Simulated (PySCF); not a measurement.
## NMR shielding calculation of C$_{7}$H$_{10}$OS$_{2}$

C$_{7}$H$_{10}$OS$_{2}$, SMILES CC#C[C@@H]1C[C@@H]([S@@](C)=O)S1, computed with GIAO PBE0/pcSseg-1 NMR shielding, non-relativistic, gas phase (PySCF 2.14.0).

The geometry comes from this level: GFN2-xTB. It belongs to a series of runs on one base structure; here: H on C replaced by propynyl. Figures and captions count atoms from 1; the log counts them from 0 in places.

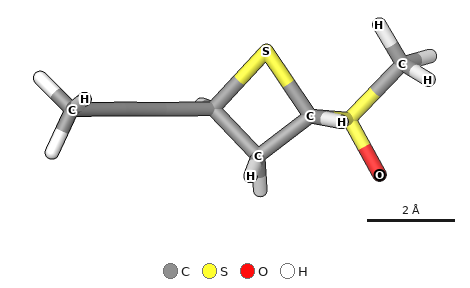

Fig. 1: The input geometry (stick view, seen at a tilt).

**Key numbers**

| quantity | value |
| --- | --- |
| outcome | converged |
| total energy | −1143.474670 hartree |
| HOMO | −6.56 eV |
| LUMO | −0.69 eV |
| dipole moment | 3.12 D |
| isotropic shielding, C | 92.9 to 181.9 ppm |
| isotropic shielding, S | 151.5 to 401.8 ppm |
| isotropic shielding, O | 258.0 ppm |
| isotropic shielding, H | 27.3 to 29.7 ppm |
| hardware | 1 CPU thread, shared host |
| wall time | 95 s |
| peak memory | 1.1 GiB |

**Input file**
```
{"job": {"kind": "nmr", "xc": "PBE0", "basis": "pcSseg-1"}, "charge": 0, "multiplicity": 1}
C      4.151333     0.415620    -1.956165
C      2.983129     0.203453    -1.134821
C      2.032209    -0.004077    -0.431843
C      0.852138    -0.205124     0.354508
C     -0.271367    -1.023780    -0.301555
C     -1.400373    -0.066457     0.051609
S     -2.332138    -0.674112     1.559194
C     -3.449759     0.785680     1.631980
O     -3.138474    -1.789934     1.066530
S     -0.265109     1.285910     0.491873
H      3.897022     1.044993    -2.808252
H      4.932187     0.904454    -1.374774
H      4.527287    -0.539678    -2.321396
H      1.099157    -0.534727     1.365776
H     -0.401831    -2.027100     0.106628
H     -0.120503    -1.097265    -1.379203
H     -2.117485     0.169684    -0.732328
H     -2.838239     1.677615     1.714950
H     -4.080586     0.678500     2.508387
H     -4.063745     0.807023     0.738086
```

The first line tells a small driver script what to run in PySCF; the rest is the geometry in Å.

Launch command:
```bash
OMP_NUM_THREADS=1 python <driver script> task.json out
```

**What the program printed**
```
coarse grid: 18136 points
cycle   1  E = -1143.2237336845  dE =  1.718e+00  |g| = 9.268e-01  |ddm| = 4.741e+00
cycle   2  E = -1142.4230899353  dE =  8.006e-01  |g| = 2.151e+00  |ddm| = 4.141e+00
cycle   3  E = -1143.3810575792  dE = -9.580e-01  |g| = 2.524e-01  |ddm| = 3.558e+00
cycle   4  E = -1143.3948248993  dE = -1.377e-02  |g| = 1.072e-01  |ddm| = 4.452e-01
cycle   5  E = -1143.3973966262  dE = -2.572e-03  |g| = 3.111e-02  |ddm| = 1.371e-01
cycle   6  E = -1143.3975897430  dE = -1.931e-04  |g| = 1.407e-02  |ddm| = 4.264e-02
cycle   7  E = -1143.3976326682  dE = -4.293e-05  |g| = 4.996e-03  |ddm| = 1.400e-02
cycle   8  E = -1143.3976389191  dE = -6.251e-06  |g| = 6.935e-04  |ddm| = 6.315e-03
final grid: 166880 points
cycle   9  E = -1143.4746302902  dE = -2.750e-05  |g| = 1.309e-02  |ddm| = 5.495e-02
cycle  10  E = -1143.4745687488  dE =  6.154e-05  |g| = 2.128e-02  |ddm| = 3.728e-02
cycle  11  E = -1143.4746675218  dE = -9.877e-05  |g| = 3.579e-03  |ddm| = 2.584e-02
cycle  12  E = -1143.4746701798  dE = -2.658e-06  |g| = 3.867e-04  |ddm| = 3.807e-03
cycle  13  E = -1143.4746702084  dE = -2.863e-08  |g| = 2.086e-04  |ddm| = 6.415e-04
cycle  14  E = -1143.4746702172  dE = -8.770e-09  |g| = 8.516e-05  |ddm| = 2.417e-04
cycle  15  E = -1143.4746702188  dE = -1.649e-09  |g| = 2.596e-05  |ddm| = 9.975e-05
cycle  16  E = -1143.4746702190  dE = -1.519e-10  |g| = 7.325e-06  |ddm| = 3.130e-05
```

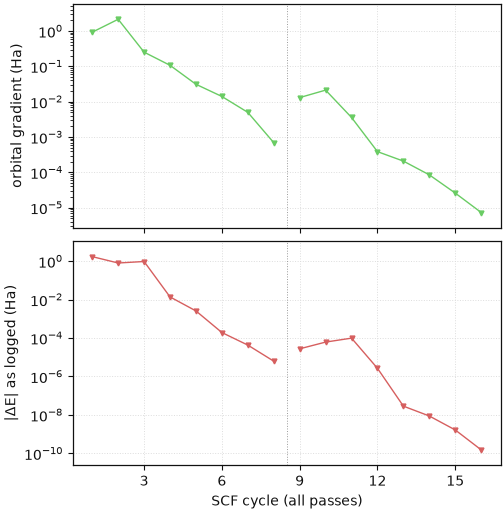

Fig. 2: Convergence of the self-consistent field: orbital gradient and size of the energy change against the SCF cycle. The dotted line marks the change from a coarse to the final integration grid. The first 8 cycles use a coarse grid, the final grid takes over at cycle 9, and the field converges after 16 cycles in all.

```
converged SCF energy = -1143.4746702190

GIAO shielding tensors (ppm)
atom      isotropic    diamagn.    paramagn.     s11        s22        s33       span
  0 C      181.895     253.946     -72.050    174.183    175.019    196.484     22.301
  1 C       92.851     268.890    -176.039     17.337     23.762    237.454    220.117
  2 C      100.463     256.055    -155.592      8.585     10.437    282.368    273.783
  3 C      153.091     256.717    -103.625    132.875    153.049    173.350     40.476
  4 C      148.595     248.531     -99.936    129.448    142.928    173.409     43.961
  5 C      119.550     258.755    -139.205     94.975    111.682    151.992     57.017
  6 S      151.458    1053.889    -902.431    -46.459     75.624    425.209    471.668
  7 C      145.651     254.990    -109.339    117.982    131.502    187.468     69.486
  8 O      257.957     395.083    -137.125     46.459    295.916    431.497    385.038
  9 S      401.823    1057.810    -655.986    130.024    302.749    772.698    642.674
 10 H       29.618      29.902      -0.283     24.328     28.223     36.304     11.976
 11 H       29.649      26.780       2.869     24.354     27.833     36.761     12.407
 12 H       29.644      27.647       1.996     24.428     27.913     36.590     12.162
 13 H       27.262      30.250      -2.988     21.675     28.970     31.141      9.466
 14 H       28.570      31.573      -3.002     24.321     27.584     33.806      9.485
 15 H       28.310      31.893      -3.583     24.573     28.246     32.110      7.536
 16 H       28.145      34.521      -6.377     24.491     28.443     31.499      7.008
 17 H       29.491      31.999      -2.508     24.162     30.279     34.033      9.872
 18 H       29.124      27.403       1.721     25.569     26.932     34.871      9.302
 19 H       29.745      30.372      -0.627     25.943     28.752     34.539      8.597
```

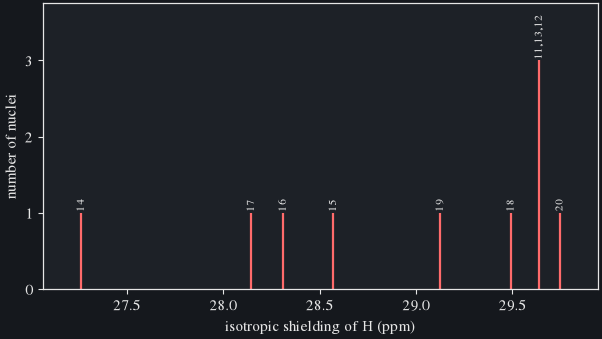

Fig. 3: Isotropic shieldings of the hydrogen nuclei in this fixed geometry, labelled by atom number; shielding grows to the right, so chemical shift grows to the left. The least shielded is H14 (27.3 ppm), the most shielded H20 (29.7 ppm).

Hardware: one thread of Intel Xeon at 2.7 GHz. The machine was shared with other jobs.
